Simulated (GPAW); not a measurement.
# Eigenchannels: CN in line between two carbon chains

The transmission of CN in line between two carbon chains is taken apart here into eigenchannels, independent ways through the junction (PBE in GPAW, DZP basis). They are numbered by size at each energy, so that one number can stand for different waves at different energies. The atoms stand where they were built, without relaxation. Both spins are treated alike.

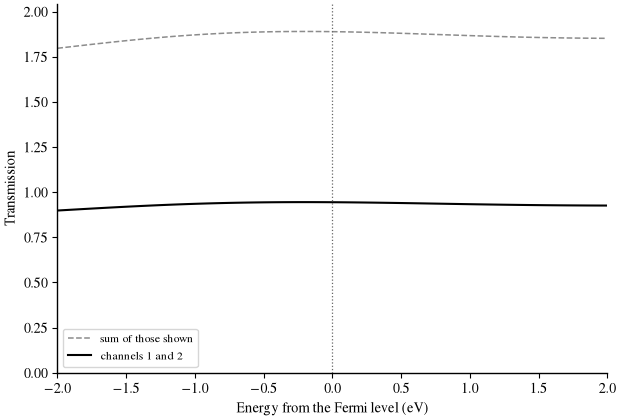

At the Fermi level channel 1, channel 2 and channel 3 pass 0.94, 0.94 and 0.00 of an electron wave for each spin. The leads are straight, evenly spaced chains, which a free chain of such atoms needn't be.

Values given without a source come from calculations.

Measured cost: 56 s on 1 thread of Arm Neoverse N1, shared host (GPAW, transmission, PBE, LCAO, C13N, 14 atoms, k-mesh 1×1×4, basis dzp, transverse mesh 1×1).
